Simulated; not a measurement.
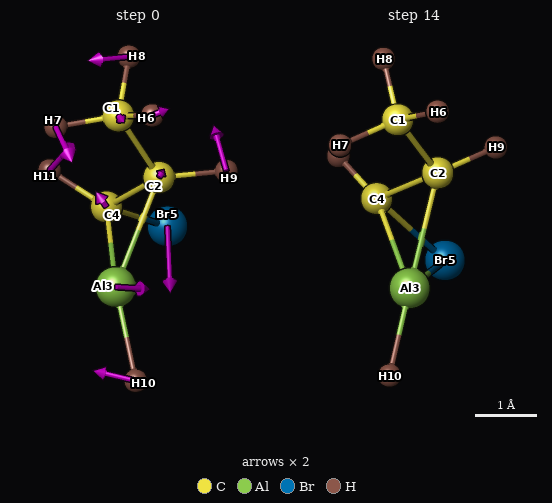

The structure of C$_{3}$H$_{6}$AlBr (coarse preliminary run) before (left) and after (right) a relaxation, at one scale. The purple arrows give the displacements, magnified 2 times.

Style: ball-and-stick. Shown from a free direction.

The start comes from a force field.

Theory: RKS PBE-D4/def2-SVP.

Input
```yaml
crystal:
  periodic: [false, false, false]
  atoms:
    - {symbol: C, position_ang: [-0.701500, -1.040600, 0.868700]}
    - {symbol: C, position_ang: [-0.230700, 0.331600, 0.321600]}
    - {symbol: Al, position_ang: [1.679100, 0.380800, -0.148800]}
    - {symbol: C, position_ang: [0.091000, 0.368200, -1.188900]}
    - {symbol: Br, position_ang: [-0.374300, 2.057100, -2.029500]}
    - {symbol: H, position_ang: [-0.575500, -1.027400, 1.950500]}
    - {symbol: H, position_ang: [-0.221200, -1.861800, 0.381700]}
    - {symbol: H, position_ang: [-1.802800, -1.046600, 0.659800]}
    - {symbol: H, position_ang: [-0.678900, 1.269900, 0.791000]}
    - {symbol: H, position_ang: [3.127200, 1.082600, 0.132400]}
    - {symbol: H, position_ang: [-0.247000, -0.570800, -1.718100]}
basis:
  gaussian: {orbitals: def2-SVP}
hamiltonian: {xc: pbe, dispersion: d4}
relax: {f_tol: 0.03, max_steps: 200}
```

Run as
```bash
dft run in.yaml --threads 4 --pin off --events-out ev --progress --plain --max-ram 10444MiB
```

### Summarise the run.

After 12 accepted moves (14 points after the start) the energy has fallen by 14.6 kcal/mol. Largest force component: 2.7 eV/Å at the start, 0.01 eV/Å at the end. The line search rejected the trial steps at points 9, 11 of the run, counted from 0. The atom that moves furthest after the best rigid fit is Br5 (0.63 Å). Largest moves by element: Br 0.63 Å, H 0.51 Å, Al 0.36 Å, C 0.18 Å. Some distances before and after: Al3–Br5 3.250 → 2.589 Å, C4–Br5 1.943 → 2.074 Å, Al3–H10 1.634 → 1.584 Å, C1–H7 1.069 → 1.113 Å. Bond angles that change, for instance: Al3–C4–H11 120.8° → 161.2°, Al3–C4–Br5 115.6° → 80.6°, C2–Al3–H10 146.1° → 160.2°.

The run behind this (11 atoms in its input) took 29 s of wall time on 4 threads of Arm Neoverse V1. The host was shared, so the time is rough. The program was a development build.
